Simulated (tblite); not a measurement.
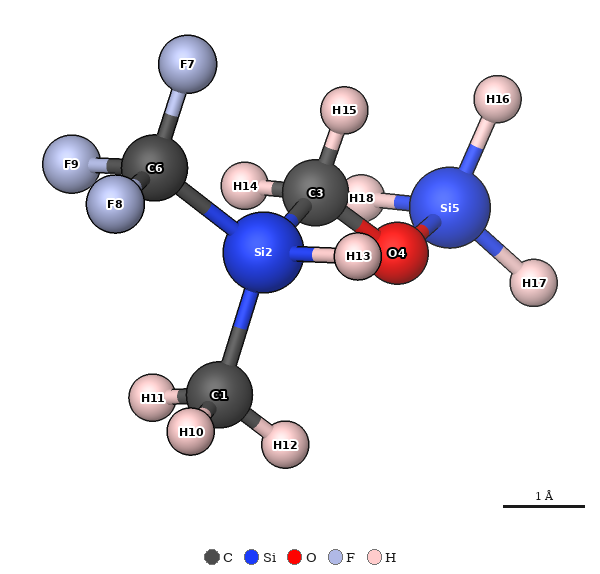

The starting structure (ball-and-stick view, seen at a tilt; atoms are numbered from 1 in the order of the input). Bond lengths as drawn: C–F 1.35 to 1.36 Å, C–H 1.09 to 1.11 Å, C–O 1.41 Å, C–Si 1.82 to 1.91 Å, H–Si 1.48 to 1.52 Å and O–Si 1.66 Å.

# Geometry relaxation of C₃H₉F₃OSi₂

The run: geometry relaxation of C₃H₉F₃OSi₂. Method and program: GFN2-xTB geometry optimisation, gas phase (tblite 0.8.0).

It belongs to a series of runs on one base structure; here: constitutional isomer.

What the program printed
```
step      E/eV     max force
  0    -891.52209    4.458
  1    -891.76912    1.520
  2    -891.84696    0.509
  3    -891.88429    0.559
  4    -891.90618    0.359
  5    -891.92168    0.352
  6    -891.93608    0.278
  7    -891.94914    0.287
  8    -891.95943    0.312
  9    -891.96684    0.234
 10    -891.97172    0.181
 11    -891.97590    0.168
 12    -891.98091    0.183
 13    -891.98616    0.180
 14    -891.99002    0.138
 15    -891.99237    0.120
 16    -891.99449    0.141
 17    -891.99725    0.154
 18    -892.00023    0.158
 19    -892.00262    0.129
 20    -892.00414    0.076
 21    -892.00519    0.094
 22    -892.00620    0.078
 23    -892.00736    0.074
 24    -892.00877    0.090
 25    -892.01056    0.133
 26    -892.01241    0.138
 27    -892.01373    0.089
 28    -892.01448    0.069
 29    -892.01493    0.058
 30    -892.01526    0.063
 31    -892.01555    0.045
 32    -892.01583    0.046
 33    -892.01619    0.060
 34    -892.01670    0.092
 35    -892.01734    0.094
 36    -892.01792    0.059
 37    -892.01840    0.056
 38    -892.01889    0.065
 39    -892.01948    0.096
 40    -892.02022    0.091
 41    -892.02104    0.075
 42    -892.02196    0.074
 43    -892.02311    0.109
 44    -892.02440    0.135
 45    -892.02534    0.091
 46    -892.02583    0.058
 47    -892.02619    0.049
 48    -892.02664    0.093
 49    -892.02729    0.121
 50    -892.02802    0.101
 51    -892.02860    0.061
 52    -892.02898    0.053
 53    -892.02927    0.048
 54    -892.02950    0.043
 55    -892.02966    0.027
 56    -892.02979    0.027
 57    -892.02993    0.042
 58    -892.03009    0.050
 59    -892.03022    0.037
 60    -892.03031    0.019
 61    -892.03037    0.023
 62    -892.03047    0.027
 63    -892.03062    0.034
 64    -892.03078    0.030
 65    -892.03090    0.027
 66    -892.03100    0.026
 67    -892.03111    0.027
 68    -892.03124    0.027
 69    -892.03137    0.024
 70    -892.03146    0.024
 71    -892.03152    0.020
 72    -892.03157    0.016
 73    -892.03163    0.017
 74    -892.03167    0.012
 75    -892.03169    0.009
```

Trajectory as extended XYZ (Å, eV, eV/Å), 12 of the 76 frames kept, from step=0 to step=75
```
18
Properties=species:S:1:pos:R:3:forces:R:3 step=0 energy=-891.52209
C    -1.6398   -1.5653    0.0052   -0.9600  -0.4390  -0.2550
Si   -1.0457    0.1005    0.5992    2.6870  -2.7450   2.2630
C     0.7180    0.4114   -0.0652   -0.2140   0.3900  -0.2030
O     1.6627   -0.6016    0.2235    0.3530   0.2640  -0.1480
Si    3.2327   -0.4213   -0.2824   -0.0570   0.0310  -0.0490
C    -2.1285    1.4550    0.0526   -1.0600   1.7510  -0.4770
F    -1.6751    2.6632    0.4831   -0.3920  -0.1240  -0.2590
F    -3.3866    1.3168    0.5110   -0.0260   0.3240  -0.2630
F    -2.1799    1.5148   -1.2970   -0.3010   0.2830   0.1140
H    -2.6538   -1.7743    0.3981    0.4930  -0.0110  -0.2720
H    -1.6980   -1.5884   -1.0885   -0.0120  -0.1530   0.1950
H    -0.9852   -2.3678    0.3373   -0.0380   0.1640  -0.0800
H    -0.9586    0.0296    2.1109   -0.2380   0.3420  -0.6720
H     0.6248    0.5229   -1.1599    0.2780   0.1320   0.1520
H     1.0449    1.3796    0.3528    0.2150  -0.1980  -0.2790
H     3.7860    0.8234    0.3122   -0.1530  -0.2730  -0.1650
H     4.0413   -1.5877    0.1298   -0.5720   0.2540   0.0140
H     3.2320   -0.3045   -1.7677   -0.0020   0.0090   0.3810
18
Properties=species:S:1:pos:R:3:forces:R:3 step=7 energy=-891.94914
C    -1.6629   -1.6102   -0.0031    0.0230   0.0110   0.0390
Si   -0.9524    0.0026    0.6864    0.0290  -0.0300   0.1400
C     0.7448    0.4324   -0.0778   -0.1190   0.0910   0.0240
O     1.6992   -0.5714    0.2098   -0.0580   0.0680  -0.0280
Si    3.2425   -0.4022   -0.2970   -0.0020  -0.0080  -0.0030
C    -2.1193    1.4587    0.0640   -0.0670   0.0950  -0.0250
F    -1.7126    2.6804    0.4631    0.1580   0.0530   0.1220
F    -3.3912    1.3530    0.4867   -0.1280  -0.1450   0.1640
F    -2.2056    1.5409   -1.2793    0.1260  -0.1330  -0.1640
H    -2.6652   -1.8049    0.3783    0.1070  -0.0240  -0.0490
H    -1.7105   -1.6114   -1.0934    0.0040   0.0130   0.1140
H    -1.0085   -2.4225    0.3069   -0.1270  -0.0560  -0.0790
H    -0.9767    0.0783    2.1647    0.0050   0.0530  -0.2820
H     0.6589    0.5540   -1.1670    0.0140  -0.0180   0.0610
H     1.0985    1.3953    0.3108    0.0370  -0.0030  -0.0300
H     3.7822    0.8176    0.2963    0.0950   0.1080  -0.0090
H     3.9328   -1.5902    0.1599   -0.1570  -0.1190   0.1050
H     3.2371   -0.2942   -1.7542    0.0590   0.0440  -0.1010
18
Properties=species:S:1:pos:R:3:forces:R:3 step=14 energy=-891.99002
C    -1.6561   -1.6245    0.0056   -0.0190  -0.0370  -0.0470
Si   -0.9368   -0.0121    0.6815   -0.0760   0.0820   0.0810
C     0.7419    0.4636   -0.0783   -0.0050   0.0090  -0.0550
O     1.7002   -0.5331    0.1962   -0.0010  -0.0300   0.0310
Si    3.2439   -0.3903   -0.3022    0.0320  -0.0250   0.0080
C    -2.1132    1.4430    0.0773    0.0070  -0.0090  -0.0270
F    -1.6970    2.6634    0.4796    0.0370  -0.0520   0.0200
F    -3.3860    1.3331    0.5067    0.0200  -0.0500  -0.0100
F    -2.1794    1.5087   -1.2711   -0.0330  -0.0080  -0.0230
H    -2.6597   -1.8165    0.3757   -0.0260   0.0620   0.0230
H    -1.7071   -1.5952   -1.0803   -0.0210  -0.0090  -0.0740
H    -1.0424   -2.4769    0.2786    0.0740   0.0120   0.0260
H    -0.9770    0.1214    2.1347    0.0420  -0.0240   0.1180
H     0.6495    0.5674   -1.1646   -0.0210   0.0780  -0.0820
H     1.1128    1.4233    0.2975   -0.0970   0.0490   0.0040
H     3.8204    0.8299    0.2671    0.0660  -0.0020   0.0050
H     3.8009   -1.6255    0.2137   -0.0300  -0.0260   0.0230
H     3.2764   -0.2733   -1.7627    0.0480  -0.0210  -0.0220
18
Properties=species:S:1:pos:R:3:forces:R:3 step=20 energy=-892.00414
C    -1.6538   -1.6238   -0.0017    0.0110   0.0280   0.0290
Si   -0.9345   -0.0194    0.6944   -0.0130   0.0620  -0.0420
C     0.7251    0.4808   -0.0945    0.0080   0.0290   0.0090
O     1.6963   -0.5019    0.1860    0.0160   0.0480  -0.0510
Si    3.2469   -0.3931   -0.2987    0.0160   0.0030  -0.0040
C    -2.1088    1.4224    0.0748   -0.0040  -0.0320   0.0320
F    -1.6787    2.6341    0.4906   -0.0560  -0.0130  -0.0420
F    -3.3791    1.3068    0.5098   -0.0040   0.0300  -0.0130
F    -2.1825    1.4950   -1.2731   -0.0030   0.0170   0.0520
H    -2.6571   -1.7952    0.3816    0.0070  -0.0460  -0.0270
H    -1.7115   -1.5895   -1.0896   -0.0040  -0.0150   0.0420
H    -1.0338   -2.4717    0.2752   -0.0280  -0.0090  -0.0250
H    -0.9561    0.1252    2.1527    0.0300  -0.0430  -0.0140
H     0.6321    0.5997   -1.1819   -0.0130  -0.0040   0.0250
H     1.0668    1.4467    0.2938    0.0010   0.0380  -0.0140
H     3.8669    0.8178    0.2517    0.0200  -0.0550   0.0300
H     3.7337   -1.6486    0.2446    0.0080   0.0200  -0.0070
H     3.3195   -0.2790   -1.7606    0.0110  -0.0580   0.0200
18
Properties=species:S:1:pos:R:3:forces:R:3 step=27 energy=-892.01373
C    -1.6531   -1.6221    0.0030    0.0130   0.0000  -0.0190
Si   -0.9298   -0.0134    0.6950    0.0090  -0.0680  -0.0420
C     0.7167    0.5245   -0.1084   -0.0520  -0.0150  -0.0030
O     1.7003   -0.4486    0.1584   -0.0150   0.0610   0.0200
Si    3.2600   -0.3973   -0.2984   -0.0280  -0.0020   0.0130
C    -2.1244    1.4116    0.0850   -0.0010   0.0220   0.0090
F    -1.6978    2.6270    0.4902   -0.0460   0.0380   0.0210
F    -3.3960    1.2981    0.5134    0.0020   0.0070   0.0040
F    -2.1907    1.4810   -1.2633   -0.0260  -0.0200   0.0040
H    -2.6573   -1.8073    0.3790    0.0360   0.0170   0.0210
H    -1.7155   -1.5861   -1.0839    0.0060   0.0130  -0.0060
H    -1.0342   -2.4755    0.2653    0.0020   0.0190   0.0150
H    -0.9142    0.0947    2.1557   -0.0010   0.0000  -0.0130
H     0.6029    0.6352   -1.1946    0.0240   0.0310   0.0190
H     1.0377    1.5012    0.2779    0.0390  -0.0650  -0.0460
H     3.9307    0.7753    0.2697    0.0060  -0.0030  -0.0080
H     3.6868   -1.6619    0.2695    0.0180  -0.0380   0.0160
H     3.3693   -0.3302   -1.7586    0.0140   0.0020  -0.0030
18
Properties=species:S:1:pos:R:3:forces:R:3 step=34 energy=-892.01670
C    -1.6468   -1.6208   -0.0021   -0.0020   0.0090   0.0010
Si   -0.9310   -0.0087    0.6876    0.0710  -0.0520  -0.0280
C     0.7122    0.5350   -0.1185    0.0220   0.0190  -0.0030
O     1.6993   -0.4314    0.1584   -0.0200  -0.0200  -0.0210
Si    3.2609   -0.4059   -0.2923   -0.0140   0.0010   0.0070
C    -2.1343    1.4147    0.0941   -0.0360   0.0280  -0.0100
F    -1.7251    2.6373    0.4933    0.0040   0.0210   0.0150
F    -3.4047    1.2930    0.5219   -0.0280  -0.0310   0.0260
F    -2.2032    1.4742   -1.2546   -0.0190   0.0070  -0.0250
H    -2.6464   -1.8049    0.3853   -0.0020   0.0070  -0.0030
H    -1.7163   -1.5869   -1.0887    0.0050  -0.0030   0.0100
H    -1.0280   -2.4731    0.2642    0.0210   0.0330  -0.0100
H    -0.9016    0.0825    2.1481   -0.0050   0.0130   0.0110
H     0.6032    0.6539   -1.2041    0.0200  -0.0400   0.0000
H     1.0391    1.5089    0.2631    0.0010   0.0210   0.0170
H     3.9505    0.7582    0.2703   -0.0010   0.0060   0.0040
H     3.6759   -1.6737    0.2805   -0.0100  -0.0160   0.0140
H     3.3874   -0.3462   -1.7515   -0.0070  -0.0020  -0.0050
18
Properties=species:S:1:pos:R:3:forces:R:3 step=41 energy=-892.02104
C    -1.6307   -1.6082   -0.0117    0.0100   0.0140  -0.0010
Si   -0.9197    0.0097    0.6651   -0.0110   0.0370   0.0250
C     0.7236    0.5524   -0.1373    0.0270  -0.0330  -0.0100
O     1.6916   -0.4305    0.1510    0.0470  -0.0120   0.0570
Si    3.2597   -0.4270   -0.2783    0.0210  -0.0100  -0.0120
C    -2.1606    1.4216    0.1056   -0.0190  -0.0040  -0.0180
F    -1.7844    2.6553    0.5036    0.0250  -0.0250   0.0070
F    -3.4203    1.2598    0.5538   -0.0060  -0.0370   0.0250
F    -2.2547    1.4827   -1.2419   -0.0130   0.0210  -0.0170
H    -2.6233   -1.7923    0.3939    0.0180  -0.0330  -0.0090
H    -1.7159   -1.5925   -1.0968    0.0010   0.0270  -0.0060
H    -0.9938   -2.4467    0.2549   -0.0150  -0.0040   0.0040
H    -0.8870    0.0787    2.1290    0.0130   0.0280  -0.0220
H     0.6350    0.6527   -1.2250   -0.0380   0.0530  -0.0150
H     1.0568    1.5239    0.2468    0.0090  -0.0150  -0.0280
H     3.9638    0.7364    0.2737   -0.0310  -0.0350   0.0150
H     3.6520   -1.7000    0.3070   -0.0300   0.0500  -0.0150
H     3.3993   -0.3697   -1.7383   -0.0070  -0.0230   0.0200
18
Properties=species:S:1:pos:R:3:forces:R:3 step=48 energy=-892.02664
C    -1.6049   -1.5872   -0.0239    0.0090  -0.0190  -0.0040
Si   -0.9025    0.0400    0.6355   -0.0620   0.0370   0.0580
C     0.7408    0.5769   -0.1662   -0.0230   0.0180  -0.0040
O     1.6911   -0.4126    0.1519   -0.0160  -0.0170  -0.0150
Si    3.2606   -0.4549   -0.2643    0.0040  -0.0080   0.0070
C    -2.1991    1.4165    0.1128    0.0260  -0.0180   0.0110
F    -1.8534    2.6539    0.5265   -0.0100  -0.0140   0.0020
F    -3.4335    1.1908    0.6050    0.0120   0.0100  -0.0070
F    -2.3448    1.5042   -1.2281   -0.0050  -0.0040   0.0190
H    -2.5854   -1.7919    0.3995   -0.0020   0.0050   0.0000
H    -1.7108   -1.5750   -1.1069    0.0090   0.0100  -0.0160
H    -0.9511   -2.4132    0.2372    0.0160  -0.0350  -0.0220
H    -0.8505    0.1018    2.0996    0.0120   0.0410  -0.0240
H     0.6590    0.6721   -1.2548    0.0020  -0.0050  -0.0250
H     1.0830    1.5473    0.2083    0.0000   0.0290   0.0050
H     3.9841    0.6909    0.2940    0.0000  -0.0030   0.0000
H     3.5868   -1.7288    0.3512    0.0340  -0.0140  -0.0060
H     3.4221   -0.4243   -1.7222   -0.0060  -0.0130   0.0220
18
Properties=species:S:1:pos:R:3:forces:R:3 step=55 energy=-892.02966
C    -1.5804   -1.5781   -0.0338    0.0060   0.0110  -0.0040
Si   -0.8970    0.0610    0.6223    0.0200   0.0020  -0.0040
C     0.7428    0.5999   -0.1893    0.0020  -0.0080  -0.0060
O     1.6786   -0.4015    0.1433   -0.0080  -0.0070   0.0090
Si    3.2536   -0.4802   -0.2452   -0.0010   0.0020  -0.0070
C    -2.2255    1.4110    0.1230    0.0050  -0.0040   0.0140
F    -1.9014    2.6503    0.5469   -0.0050   0.0060   0.0010
F    -3.4426    1.1479    0.6398   -0.0150   0.0150  -0.0040
F    -2.4048    1.5130   -1.2119    0.0090  -0.0130   0.0070
H    -2.5548   -1.7932    0.3993    0.0070  -0.0110  -0.0060
H    -1.6995   -1.5549   -1.1160    0.0020   0.0030  -0.0040
H    -0.9167   -2.4030    0.2084    0.0080   0.0160  -0.0050
H    -0.8190    0.1496    2.0823   -0.0010   0.0080   0.0070
H     0.6701    0.6852   -1.2796   -0.0100  -0.0040   0.0010
H     1.0946    1.5700    0.1797   -0.0140  -0.0120  -0.0020
H     3.9953    0.6552    0.3077   -0.0020   0.0120   0.0150
H     3.5633   -1.7550    0.3769   -0.0010  -0.0120   0.0140
H     3.4346   -0.4707   -1.6988   -0.0010  -0.0050  -0.0270
18
Properties=species:S:1:pos:R:3:forces:R:3 step=61 energy=-892.03037
C    -1.5737   -1.5735   -0.0374    0.0020   0.0000  -0.0020
Si   -0.8962    0.0658    0.6230    0.0020  -0.0060  -0.0060
C     0.7431    0.5968   -0.1936   -0.0070   0.0010   0.0040
O     1.6768   -0.4058    0.1432   -0.0090   0.0030  -0.0110
Si    3.2529   -0.4858   -0.2445   -0.0160   0.0010   0.0060
C    -2.2309    1.4112    0.1292   -0.0030   0.0080  -0.0020
F    -1.9107    2.6522    0.5508    0.0050   0.0070  -0.0010
F    -3.4488    1.1486    0.6443   -0.0010  -0.0030   0.0010
F    -2.4087    1.5092   -1.2061    0.0050  -0.0020  -0.0060
H    -2.5459   -1.7974    0.3958    0.0050  -0.0100   0.0010
H    -1.6950   -1.5482   -1.1194    0.0050   0.0120   0.0000
H    -0.9034   -2.3943    0.2002    0.0070   0.0070  -0.0020
H    -0.8145    0.1651    2.0816    0.0020  -0.0080   0.0210
H     0.6693    0.6812   -1.2840    0.0000  -0.0150   0.0100
H     1.0937    1.5672    0.1747    0.0100  -0.0060  -0.0070
H     3.9872    0.6528    0.3152   -0.0020  -0.0070  -0.0110
H     3.5657   -1.7595    0.3825   -0.0120   0.0170  -0.0060
H     3.4304   -0.4795   -1.7003    0.0060   0.0000   0.0110
18
Properties=species:S:1:pos:R:3:forces:R:3 step=68 energy=-892.03124
C    -1.5624   -1.5676   -0.0411    0.0040  -0.0010   0.0030
Si   -0.8966    0.0719    0.6317   -0.0240  -0.0070   0.0110
C     0.7372    0.5959   -0.1974    0.0030  -0.0010   0.0010
O     1.6661   -0.4105    0.1392    0.0150  -0.0050   0.0030
Si    3.2432   -0.4897   -0.2424    0.0090  -0.0100   0.0030
C    -2.2351    1.4133    0.1362   -0.0050  -0.0010   0.0000
F    -1.9193    2.6573    0.5532   -0.0020  -0.0090  -0.0190
F    -3.4546    1.1503    0.6485    0.0160   0.0010  -0.0060
F    -2.4078    1.5014   -1.2010    0.0000   0.0170   0.0140
H    -2.5305   -1.8120    0.3907    0.0170   0.0030   0.0010
H    -1.6855   -1.5294   -1.1230    0.0020   0.0060   0.0110
H    -0.8791   -2.3812    0.1847    0.0010   0.0020  -0.0050
H    -0.8062    0.1744    2.0909   -0.0040  -0.0150  -0.0100
H     0.6595    0.6699   -1.2875   -0.0190   0.0060  -0.0120
H     1.0980    1.5654    0.1610    0.0040   0.0160  -0.0020
H     3.9805    0.6473    0.3151   -0.0090   0.0080  -0.0030
H     3.5489   -1.7597    0.3922    0.0000  -0.0130   0.0050
H     3.4349   -0.4908   -1.6960   -0.0080   0.0030   0.0040
18
Properties=species:S:1:pos:R:3:forces:R:3 step=75 energy=-892.03169
C    -1.5528   -1.5636   -0.0426    0.0030   0.0000   0.0000
Si   -0.8971    0.0765    0.6361    0.0000   0.0040   0.0020
C     0.7348    0.5967   -0.1999    0.0000   0.0020   0.0000
O     1.6617   -0.4120    0.1366   -0.0010  -0.0010   0.0030
Si    3.2399   -0.4961   -0.2385   -0.0030   0.0030  -0.0030
C    -2.2379    1.4155    0.1386    0.0040   0.0000  -0.0020
F    -1.9254    2.6614    0.5515    0.0010  -0.0020   0.0070
F    -3.4559    1.1491    0.6517    0.0040   0.0050   0.0010
F    -2.4117    1.5032   -1.1982    0.0000  -0.0040  -0.0030
H    -2.5164   -1.8201    0.3909    0.0030   0.0000   0.0040
H    -1.6799   -1.5163   -1.1234   -0.0050  -0.0050  -0.0010
H    -0.8611   -2.3723    0.1739    0.0040  -0.0020  -0.0040
H    -0.8039    0.1714    2.0950   -0.0080  -0.0020  -0.0040
H     0.6475    0.6648   -1.2902    0.0030   0.0020  -0.0020
H     1.1017    1.5672    0.1500   -0.0020   0.0040  -0.0010
H     3.9727    0.6459    0.3151   -0.0020  -0.0030   0.0030
H     3.5412   -1.7660    0.4000   -0.0010   0.0050   0.0000
H     3.4338   -0.4990   -1.6917    0.0000  -0.0050   0.0000
```

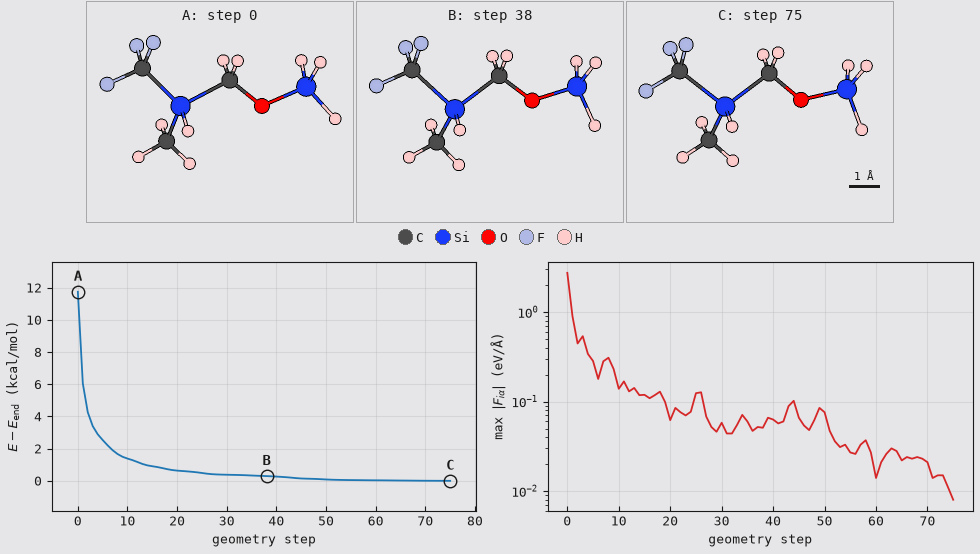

Frames of the relaxation (ball-and-stick view, seen at a tilt) above the curves, on which the letters mark them (steps are counted from 0).

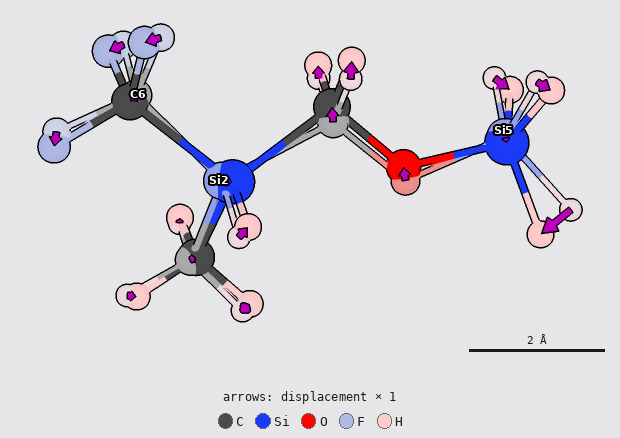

Start (faint) and end (solid) with the displacements as pink arrows, at true length (ball-and-stick view, seen at a tilt). The two geometries are laid on each other by the best rigid fit. The energy falls by 11.8 kcal/mol in 75 geometry steps. Largest force component: 2.7 eV/Å at the start, 0.008 eV/Å at the end. The largest move after the best rigid fit is that of H17, 0.60 Å. By element the largest moves are H 0.60 Å, F 0.26 Å, C 0.23 Å, O 0.21 Å, Si 0.15 Å. Among the contacts that change: Si2–C6 1.818 → 1.959 Å, Si2–H13 1.516 → 1.465 Å, O4–Si5 1.659 → 1.624 Å, C1–Si2 1.866 → 1.892 Å. Among the angles that change: O4–Si5–H17 110.3° → 98.4°, Si2–C3–O4 115.4° → 105.2°, C3–O4–Si5 119.5° → 128.3°. (Atoms are counted from 1 in the order of the input.)

This output came from the following input.

The input
```
{"job": {"kind": "relax", "xc": "GFN2-xTB", "basis": "xTB"}, "charge": 0, "multiplicity": 1}
C     -1.639800    -1.565300     0.005200
Si    -1.045700     0.100500     0.599200
C      0.718000     0.411400    -0.065200
O      1.662700    -0.601600     0.223500
Si     3.232700    -0.421300    -0.282400
C     -2.128500     1.455000     0.052600
F     -1.675100     2.663200     0.483100
F     -3.386600     1.316800     0.511000
F     -2.179900     1.514800    -1.297000
H     -2.653800    -1.774300     0.398100
H     -1.698000    -1.588400    -1.088500
H     -0.985200    -2.367800     0.337300
H     -0.958600     0.029600     2.110900
H      0.624800     0.522900    -1.159900
H      1.044900     1.379600     0.352800
H      3.786000     0.823400     0.312200
H      4.041300    -1.587700     0.129800
H      3.232000    -0.304500    -1.767700
```

The first line tells a small driver script what to run in tblite; the rest is the geometry in Å.

Launch command:
```bash
OMP_NUM_THREADS=1 python <driver script> task.json out
```

Results in brief

```csv
quantity,value
outcome,converged
total energy,−892.0317 eV
hardware,"1 CPU thread, shared host"
wall time,0.52 s
peak memory,0.18 GiB
```

Hardware used: one thread of Arm Neoverse V2. The machine was shared with other jobs.
